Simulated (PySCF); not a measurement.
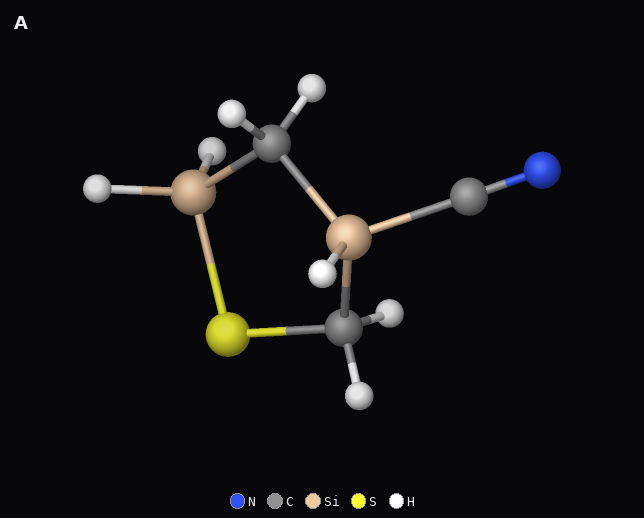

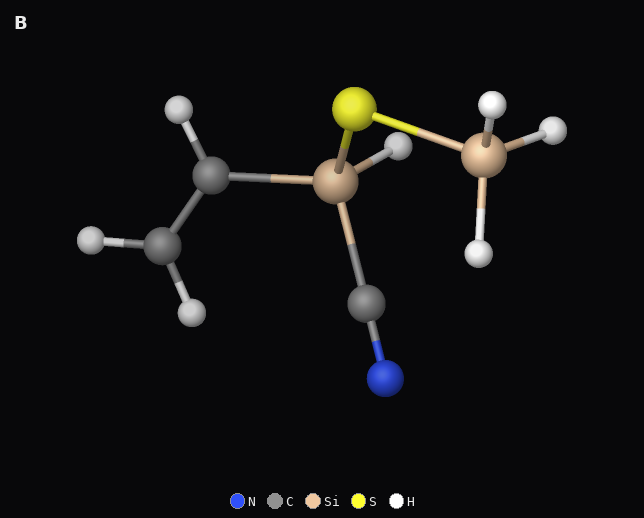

2 stationary structures of one formula. Geometries: GFN2-xTB. Electronic energies: PBE0/pcSseg-1 (PySCF 2.14.0), without zero-point energy. No frequency run is at hand to confirm each as a minimum. Each is one conformer, not always the lowest.

Question: Which is lowest in energy, and by how much?

Answer: A is lowest; B lies 0.718 eV above it. A is `N#C[Si@H]1C[SiH2]SC1`, B is `C=C[Si@H](C#N)S[SiH3]`.

The geometry is semi-empirical. Around Si such bond lengths and angles can be off by a tenth of an ångström or more and by several degrees, and values that hang on the shape move with them.

Timing: two timed runs behind this (PBE0/pcSseg-1 NMR shielding; inputs of 14 atoms) took 30 s of wall time each, on one thread of Arm Neoverse V2. The hosts were shared with other jobs.
